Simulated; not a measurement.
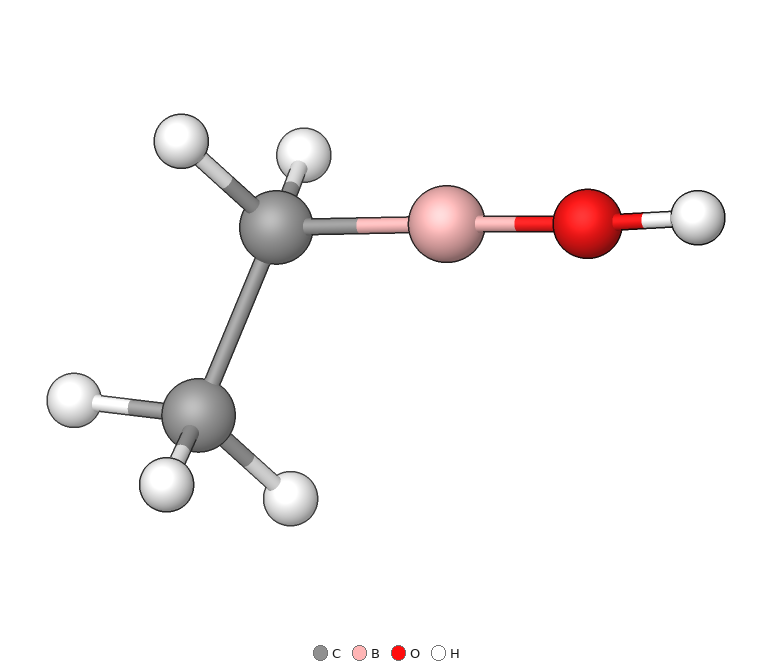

State: charge +1, singlet. The computed structure is the end point of a PBE-D4/def2-SVP optimisation. No frequency run is at hand to confirm it as a minimum. Method: RKS PBE-D4/def2-SVP.

Give the dispersion correction at this level.

−11.3 kJ/mol.

The run behind this (10 atoms in its input) took 58 s on 2 threads of Arm Neoverse V1. The host was shared, so the time is rough. The program was a development build.
